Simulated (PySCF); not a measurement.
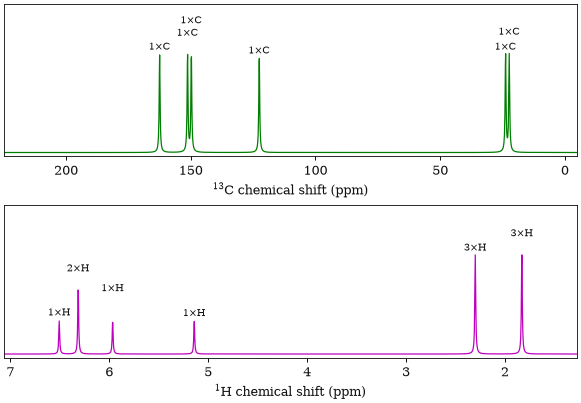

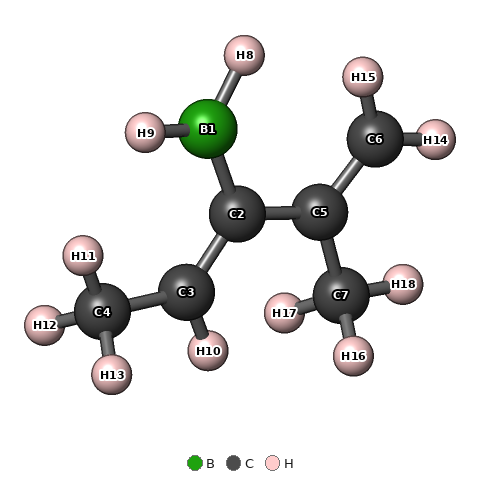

Spectrum and numbered structure of C₆H₁₁B, SMILES B/C(=C\C)C(=C)C. GIAO shifts, WP04/pcSseg-1 in PySCF, at a PBE0-D3(BJ)/def2-SVP geometry (no frequency check), against TMS for ¹³C and TMS for ¹H computed at the same level. Gas phase, fully decoupled, line heights follow the number of nuclei, widths are arbitrary (no quadrupolar broadening); values of one conformer, averaged over nuclei that symmetry or rotation about single bonds exchange, these motions taken as fast; other conformers aren't averaged in.

> Which atoms give which ¹³C line?

| δ (ppm) | nuclei | atoms |
| --- | --- | --- |
| 162.5 | 1 | C3 |
| 151.3 | 1 | C5 |
| 149.8 | 1 | C2 |
| 122.6 | 1 | C6 |
| 23.8 | 1 | C7 |
| 22.3 | 1 | C4 |

The order of signals that lie close, as those under 2 ppm apart, is within the error of the method.

> Which atoms give which ¹H line?

| δ (ppm) | nuclei | atoms |
| --- | --- | --- |
| 6.51 | 1 | H10 |
| 6.31 | 2 | H8, H9 |
| 5.97 | 1 | H15 |
| 5.14 | 1 | H14 |
| 2.30 | 3 | H11, H12, H13 |
| 1.83 | 3 | H16, H17, H18 |

The WP04/pcSseg-1 NMR shielding run behind this (18 atoms in its input) took 38 s (wall time) on one thread of Arm Neoverse N1, with a peak memory of 0.94 GiB. The host was shared, so the time is rough.
